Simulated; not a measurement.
**Ligand exchange: CH2BrF + C2H6MgO → CH3FO + C2H5BrMg**

Species: CH2BrF (bromofluoromethane) `FCBr`, singlet; C2H6MgO `C[CH2][Mg][OH]`, singlet; CH3FO `OCF`, singlet; C2H5BrMg `C[CH2][Mg][Br]`, singlet. The partners trade Br for OH: C–Br and Mg–OH bonds give way to C–OH and Mg–Br.

Shapes, held fixed at every level: PBE0-D4/def2-TZVP. Flexible molecules stand in one conformer, not always the lowest. Programs: an electronic-structure code. The zero-point and thermal change to 298 K, harmonic and unscaled (PBE0-D4/def2-TZVP), is +7.6 kJ/mol.

| level | kind | ΔH(298 K) (kJ/mol) | less CCSD(T)/def2-TZVPP |
| --- | --- | --- | --- |
| HF/def2-SVP | Hartree–Fock | -137.4 | -41.4 |
| SPW92/def2-TZVPP | LDA | -96.7 | -0.7 |
| PBE0-D4/def2-TZVPP | global hybrid | -103.2 | -7.2 |
| wB97M-V/def2-TZVPP | range-separated hybrid | -98.0 | -2.0 |
| wB97X-V/def2-TZVPP | range-separated hybrid | -100.3 | -4.3 |
| MP2/def2-SVP | perturbation theory | -112.7 | -16.7 |
| CCSD/def2-TZVPP | coupled cluster or CI | -99.1 | -3.1 |
| CCSD(T)/def2-TZVPP | coupled cluster or CI | -96.0 | 0.0 |

The highest level, CCSD(T)/def2-TZVPP, gives ΔH(298 K) = -96.0 kJ/mol; the levels span -137.4 to -96.0. The column of differences is taken from that level and isn't an error. No measured value is set beside it here. Relativity is left out for Br. Outer-core shells of Br, Mg are correlated in most correlated rows, in sets that cover them unevenly.

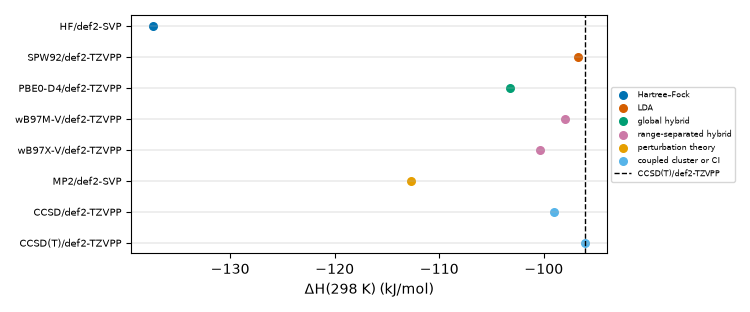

The values of the table, level by level.

Time and hardware: 28 timed runs behind this (inputs of 5 to 10 atoms) took 0.45 s to 1.7 min of wall time each (median 3.4 s), on 2 to 4 threads of Arm Neoverse V1 or Intel Xeon Platinum 8175M (where recorded). Of these: PBE0-D4/def2-TZVPP single point (4 runs), 0.85 to 2.2 s each; PBE0-D4/def2-TZVP vibrational analysis (4 runs), 14 s to 1.7 min each. The times give a sense of scale, and aren't a controlled comparison. Some hosts were shared, so the times are rough. The program was a development build.
